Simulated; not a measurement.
# From HSE06 to G0W0: As (honeycomb bilayer), part 2 of 2

How far does one-shot GW move the HSE06 gap of As (honeycomb bilayer)?

HSE06, then G0W0 on it, plane waves, PAW. Known limits of the many-body steps: finite bands, screening cutoff and k mesh; no spin-orbit coupling in G0W0.

So far. Step 2 (The starting point: HSE06): Over mesh and listed points the gap is 0.838 eV, from k = (0.067, 0.067, 0.000) to k = (0.350, 0.000, 0.000). The least direct gap found is 1.748 eV, at k = Γ. On the 6×6×1 mesh alone the same run gives 1.063 eV, so that mesh misses an edge of HSE06: 1.063 − 0.838 = +0.225 eV.

In doubt: masses and optical values from hybrid runs of this build are listed as unsure (step 3), which bears on the screening that GW takes from such a start.

## (3) The quasiparticle correction

G0W0 replaces the xc potential by a self-energy built once from the orbitals of the start. Levels are corrected in the window of bands that the input names, at points of the mesh.

This step: G0W0 on HSE06, plane waves, PAW; PAW set soft_1.

The input, input.yaml:

```yaml
crystal:
  lattice:
    - [3.6140216397, 0.0, 0.0]
    - [-1.8070108198, 3.1298345498, 0.0]
    - [0.0, 0.0, 34.1]
  atoms:
    - { symbol: As, position: [0.3333333333, 0.6666666667, 0.4605382357] }
    - { symbol: As, position: [0.6666666667, 0.3333333333, 0.4201710898] }
    - { symbol: As, position: [0.3333333333, 0.6666666667, 0.5798289102] }
    - { symbol: As, position: [0.0, 0.0, 0.5393127321] }
  periodic: [true, true, false]
kpoints:
  mp_grid: { grid: [6, 6, 1] }
hamiltonian:
  xc: hse06
  pseudopotentials: { kind: paw, paw: { folder: soft_1 } }
scf:
  occupations: { method: fixed }
gw:
  n_empty_bands: 264
  ecut_chi: 45
  qp_bands: [v2, c2]
  qp_kpoints: band_edges
  screening: { model: contour_deformation }
```

Started as:

```bash
$ dft run input.yaml --threads 4 --pin off --max-ram 17510MiB --backend cpu --events-out ev --progress --plain --runs-dir out
```

Numbers of over 12 decimals in the logs are rounded to 6 here.

Output:

```text
[...]
Crystal: 4 atoms, lattice volume = 385.715 Å³
Basis set: ecut = 420 eV, 7433 PW (Γ)
Bands: 36, of which v1, the nominal top of the filled ones, is band 30 counted from 1 (29 counted from 0)
Symmetry: 6 space group operations
[...]
k-points: 7 of 36 (time reversal used)
[...]
SCF iter   9: F=-19424.469941 eV  HF=-19424.469950 eV  |F-HF|=8.89e-6  |Δ(HF+E_count)|=   4.56e-5  Δρ=3.08e-5  dr2=7.17e-6  ethr=8.09e-7  ⟨swp⟩=3.9  Hψ=625  notcnv=0
SCF 1 stopped early in 9 iterations: F = -19424.469941 eV  dr2 = 7.17e-6
[...]
Frozen-core exchange: fock
SCF iter   1: F=—  HF=-19428.928801 eV  |F-HF|=—  |Δ(HF+E_count)|=         —  Δρ=2.88e-3  dr2=1.32e-2  ethr=1.20e-7  ⟨swp⟩=11.9  Hψ=1520  notcnv=0
[...]
SCF iter   8: F=-19428.917792 eV  HF=-19428.917798 eV  |F-HF|=5.68e-6  |Δ(HF+E_count)|=   4.78e-6  Δρ=9.69e-6  dr2=6.89e-6  ethr=8.39e-9  ⟨swp⟩=3.1  Hψ=661  notcnv=0
SCF 2 stopped early in 8 iterations: F = -19428.917792 eV  dr2 = 6.89e-6
hybrid outer 1: dexx = +1.833e-2 eV, tail = 1.90e-4 eV
[...]
Frozen-core exchange: fock
SCF iter   1: F=—  HF=-19428.918858 eV  |F-HF|=—  |Δ(HF+E_count)|=         —  Δρ=3.44e-5  dr2=2.90e-6  ethr=1.58e-6  ⟨swp⟩=2.7  Hψ=568  notcnv=0
[...]
SCF iter   6: F=-19428.918866 eV  HF=-19428.918866 eV  |F-HF|=1.38e-8  |Δ(HF+E_count)|=   2.78e-8  Δρ=1.69e-6  dr2=2.24e-8  ethr=2.10e-10  ⟨swp⟩=3.0  Hψ=594  notcnv=0
SCF 3 converged in 6 iterations: F = -19428.918866 eV  dr2 = 2.24e-8
[...]
NSCF: frozen V_eff on 7 k-points
Exchange-term sweep: 0 of 7 (spin, k) points
Exchange-term sweep: 1 of 7 (spin, k) points
Exchange-term sweep: 2 of 7 (spin, k) points
Exchange-term sweep: 3 of 7 (spin, k) points
Exchange-term sweep: 4 of 7 (spin, k) points
Exchange-term sweep: 5 of 7 (spin, k) points
Exchange-term sweep: 6 of 7 (spin, k) points
Exchange-term sweep: 7 of 7 (spin, k) points
G₀W₀ screening: q 1/7
[... further progress lines ...]
[...]
Free energy (F): -19428.918866 eV
Frozen-core exchange: fock
[...]
Internal energy: -19428.918866 eV  (E = F + TS)
E sigma→0 (E₀):  -19428.918866 eV
Fermi energy:    -5.040714 eV
[...]
--- Band table (eV; the first three rows and the last of 7) ---
  k-point 0: bands = [... 26 lower, -6.0412, -5.8116, -5.8116, -5.0407, -3.2924, -2.2145]
  k-point 1: bands = [... 26 lower, -6.8501, -6.7920, -6.4875, -5.0678, -2.9580, -2.6186]
  k-point 2: bands = [... 26 lower, -7.7780, -7.4324, -7.0072, -6.4210, -3.9780, -2.8284]
  k-point 6: bands = [... 26 lower, -8.8706, -8.2373, -8.0029, -7.3563, -3.4698, -3.0351]
  the weakly bound empty levels are not read free of the cell's end (exact_exchange)
  guard bands above this table: 4 of the run's 36 bands. The solve was not asked for them (output.publish_guard_bands: true or output.eigenvalues: true publishes all)
--- G₀W₀: contour deformation, 7 samples at zero and on the imaginary axis and 2 off it, 36 q-points, 264 empty bands' worth ---
  eigenvalues of the whole cell's RPA ε∞ on this k-mesh (on a slab, of 1 + 4πα/V) = 1.2159, 4.1618, 4.1618; static W/v taken at q = 0 is 0.431460
  gw.qp_kpoints: band_edges: 5 of 7 stored k-points solved, in 1 pass; an edge of the gap read off the rows below is read off those points alone
    valence top: of the k-points left out ik 4 came nearest to being solved in a further pass, in band 30 (counted from 1, as in the quasiparticle table): it holds the edge there only if its correction is more favourable than any solved in that band by at least 0.702 eV; those differ by 0.095 eV
    conduction bottom: of the k-points left out ik 5 came nearest to being solved in a further pass, in band 31 (counted from 1, as in the quasiparticle table): it holds the edge there only if its correction is more favourable than any solved in that band by at least 1.098 eV; those differ by 0.268 eV
    ik  band        ε_KS         Σx   Σc(E_QP)       V_xc       Z   E_QP_lin       E_QP  E_QP is
     0    29     -5.8116   -16.3060     1.2381   -15.2374  0.7703    -5.6427    -5.6422  root
     0    30     -5.0407   -13.9654     0.7058   -13.2942  0.7723    -5.0061    -5.0060  root
     0    31     -3.2924   -10.1983    -3.1373   -13.9064  0.7815    -2.7154    -2.7216  root
     0    32     -2.2145   -10.2072    -3.3055   -14.0717  0.7705    -1.6482    -1.6555  root
     1    29     -6.4875   -16.1666     1.3939   -14.9287  0.7644    -6.3319    -6.3314  root
     1    30     -5.0678   -14.9670     0.9330   -14.1249  0.7692    -4.9770    -4.9768  root
     1    31     -2.9580    -9.1541    -3.1524   -12.7748  0.7725    -2.4848    -2.4897  root
     1    32     -2.6186    -8.8438    -3.1339   -12.4164  0.7703    -2.1774    -2.1799  root
     2    29     -7.0072   -15.1673     1.6097   -13.6267  0.7471    -6.9382    -6.9381  root
     2    30     -6.4210   -15.2601     1.4286   -13.9159  0.7545    -6.3367    -6.3365  root
     2    31     -3.9780    -8.5136    -2.9195   -11.8190  0.7794    -3.5894    -3.5920  root
     2    32     -2.8284    -8.4472    -3.2250   -12.0591  0.7722    -2.4379    -2.4416  root
     3    29     -7.7471   -15.1939     1.8145   -13.4538  0.7331    -7.6731    -7.6727  root
     3    30     -7.1560   -15.2278     1.6110   -13.6986  0.7461    -7.0744    -7.0742  root
     3    31     -3.5621    -8.6100    -3.0808   -12.0878  0.7769    -3.1622    -3.1652  root
     3    32     -3.3057    -8.1263    -3.1487   -11.6280  0.7762    -2.9501    -2.9528  root
     6    29     -8.0029   -15.6477     2.0421   -13.7097  0.7350    -7.8998    -7.8988  root
     6    30     -7.3563   -15.8480     1.7964   -14.1812  0.7416    -7.2273    -7.2268  root
     6    31     -3.4698    -7.5318    -3.0300   -10.8648  0.7731    -3.1650    -3.1668  root
     6    32     -3.0351    -7.8592    -3.1120   -11.3185  0.7706    -2.6869    -2.6878  root
```

Wall time 8.2 min (4 threads of Arm Neoverse V1, shared host); peak memory 5 GiB.

This step gave:

| Quantity | Value |
| --- | --- |
| bands summed | 294 |
| plane waves in the screening matrix | 223 |
| q-points in the mesh | 36 |
| G0W0 gap over the corrected points | 1.385 eV |
| k of the valence top | 0, 0.1667, 0 |
| k of the conduction bottom | 0, 0.3333, 0 |
| starting gap on the mesh | 1.063 eV |
| Z at the valence top | 0.7692 |
| Z at the conduction bottom | 0.7794 |
| least direct G0W0 gap over the corrected points | 2.284 eV |

Over 5 of 7 irreducible mesh points the G0W0 gap is 1.385 eV, from k = (0.000, 0.167, 0.000) to k = (0.000, 0.333, 0.000). The HSE06 gap of this run on the mesh is 1.063 eV. Other states bound it: the two that bound the G0W0 gap lie 1.090 eV apart in HSE06, so state for state the correction is 1.385 − 1.090 = +0.295 eV, while gap against gap it is 1.385 − 1.063 = +0.322 eV.

Labels follow the order of the start: v1 is the top filled band, c1 the lowest empty one; levels that stay degenerate share a row, the window can cut a multiplet, doubted levels are not marked in this list, bands outside the window were not corrected, and the list may be a part of the corrected levels. Levels before and after the correction, in eV, zero at the valence-band top of each column:

|  | conduction bottom | valence top |
| --- | --- | --- |
| HSE06 | 1.06 | 0.00 |
| G0W0 | 1.38 | 0.00 |

|  | level | occupation | energy (eV) |
| --- | --- | --- | --- |
| HSE06 | (0 0.167 0) v2 | 2 | -1.447 |
| HSE06 | (0 0.167 0) v1 | 2 | -0.027 |
| HSE06 | (0 0.167 0) c1 | 0 | 2.083 |
| HSE06 | (0 0.167 0) c2 | 0 | 2.422 |
| HSE06 | (0 0.333 0) v2 | 2 | -1.967 |
| HSE06 | (0 0.333 0) v1 | 2 | -1.380 |
| HSE06 | (0 0.333 0) c1 | 0 | 1.063 |
| HSE06 | (0 0.333 0) c2 | 0 | 2.212 |
| G0W0 | (0 0.167 0) v2 | 2 | -1.355 |
| G0W0 | (0 0.167 0) v1 | 2 | 0.000 |
| G0W0 | (0 0.167 0) c1 | 0 | 2.487 |
| G0W0 | (0 0.167 0) c2 | 0 | 2.797 |
| G0W0 | (0 0.333 0) v2 | 2 | -1.961 |
| G0W0 | (0 0.333 0) v1 | 2 | -1.360 |
| G0W0 | (0 0.333 0) c1 | 0 | 1.385 |
| G0W0 | (0 0.333 0) c2 | 0 | 2.535 |

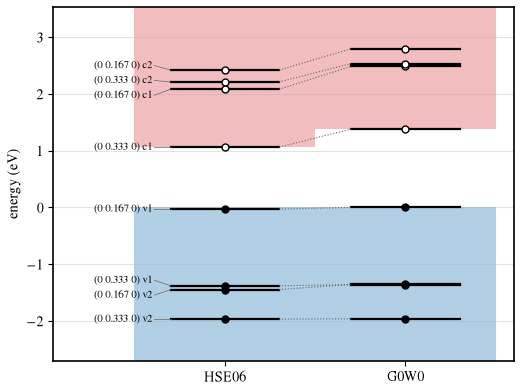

Levels before and after the correction. Shaded: valence and conduction bands. Filled marks are occupied levels, open marks empty ones.

The parts of the quasiparticle energy for the two states that bound the G0W0 gap, in eV on the run's own scale (QP = start + Σx + Σc − Vxc, with Σc at the quasiparticle energy):

| edge | k | band | start | Σx | Σc | Vxc | Z | QP |
| --- | --- | --- | --- | --- | --- | --- | --- | --- |
| valence top | (0.000, 0.167, 0.000) | 30 | −5.068 | −14.967 | 0.933 | −14.125 | 0.769 | −4.977 |
| conduction bottom | (0.000, 0.333, 0.000) | 31 | −3.978 | −8.514 | −2.920 | −11.819 | 0.779 | −3.592 |

For a hybrid start, Vxc holds its share of exact exchange.

## (4) The runs together

Each gap is the least one over the points named; times are wall times on shared hosts, not benchmarks. A G0W0 time includes the run's own self-consistent start. Runs with listed points see these and the mesh alone, so an edge that moves elsewhere is missed.

| level | mesh | files, cutoff | bands summed, screening | points | gap (eV) | valence top | conduction bottom | least direct gap (eV) | time |
| --- | --- | --- | --- | --- | --- | --- | --- | --- | --- |
| HSE06 | 6×6×1 | soft_1 PAW, 420 eV | - | mesh and listed points | 0.838 | (0.067, 0.067, 0.000) | (0.350, 0.000, 0.000) | 1.748 | 2.2 min |
| G0W0@HSE06 | 6×6×1 | soft_1 PAW, 420 eV | 294, 45 eV | 5 of 7 irreducible mesh points | 1.385 | (0.000, 0.167, 0.000) | (0.000, 0.333, 0.000) | 2.284 | 8.2 min |

## (5) Results

```yaml
hse06_gap_over_mesh_and_listed_points: 0.838 eV, from k = (0.067, 0.067, 0.000) to k = (0.350, 0.000, 0.000)
g0w0_hse06_gap_over_5_of_7_irreducible_mesh_points: 1.385 eV, from k = (0.000, 0.167, 0.000) to k = (0.000, 0.333, 0.000)
gw_settings: 6×6×1 mesh, 264 empty bands, screening to 45 eV, PAW set soft_1 files
known_limits: finite bands, screening cutoff and k mesh; no spin-orbit coupling in G0W0
```

What this shows: Over 5 of 7 irreducible mesh points the G0W0 gap is 1.385 eV, from k = (0.000, 0.167, 0.000) to k = (0.000, 0.333, 0.000). The HSE06 gap of this run on the mesh is 1.063 eV. Other states bound it: the two that bound the G0W0 gap lie 1.090 eV apart in HSE06, so state for state the correction is 1.385 − 1.090 = +0.295 eV, while gap against gap it is 1.385 − 1.063 = +0.322 eV. The valence state moves by −4.977 − (−5.068) = +0.091 eV and the conduction state by −3.592 − (−3.978) = +0.386 eV, on the run's own scale; how far single levels stand from their limit in bands is not shown. Over mesh and listed points, HSE06 puts the valence top at k = (0.067, 0.067, 0.000) and conduction bottom at k = (0.350, 0.000, 0.000), where no G0W0 correction was computed. The G0W0 gap over the whole zone is therefore not known from this run; at its settings it can only be equal to or under the 1.385 eV found, and no correction is carried over from another point. For the start itself the gap is 0.838 eV over mesh and listed points and 1.063 eV on the mesh of the G0W0 run. No second run with other bands and screening cutoff is shown, so the distance to the basis limit is not known. On another start, G0W0@PBE runs of this series (6×6×1 mesh, soft_1 PAW; not shown as steps) give 1.078 eV with 259 bands and 41 eV and 1.199 eV with 598 bands and 75 eV. G0W0 on other starts in this series, not shown as steps and not all at these settings: 1.078 eV on PBE (6×6×1, soft_1 PAW, 259 bands, 41 eV). Two runs of this series at another level, not shown as steps, test spin-orbit coupling. PBE+SOC against PBE: 0.367 − 0.390 = −0.023 eV, with the same mesh, set of files (read in its fully relativistic form for the spin-orbit run) and cutoff, and both edges at the same k points. The spin-orbit run sees mesh and listed points alone, so its gap is an upper bound: the coupling can move an edge off these points, the more so as this crystal has no centre of inversion, and the change over the zone, its sign included where it is small, is not known. What spin-orbit coupling does to the G0W0 levels was not computed, so no sum with the G0W0 gap is formed. The G0W0 runs are scalar-relativistic. No pair of G0W0 runs that differ in the mesh alone is shown (6×6×1 is a supercell whose nearest images lie 22 Å apart), so the error from the mesh is not known here. G0W0 is shown with one set of atomic data (soft_1 PAW), so the error from the files is not known here.

[Paths, hosts, dates, memory and timing lines, banners, echoed tables and standing remarks are left out of the program output.]

[Logs are printed without paths, hosts, clocks, repeated set-up lines and the standing remarks that a program may print on its own settings, such as how far it seeks lower states.]

[Runs of the session that timed out or met a known fault of the program may be left out.]

[Cells called generated may have been cut or substituted from an entry of the Crystallography Open Database or the Materials Project.]

[Hosts, paths, dates, database ids (printed as entryN), source tags and the programs' standing remarks are cut or masked in the printed files.]
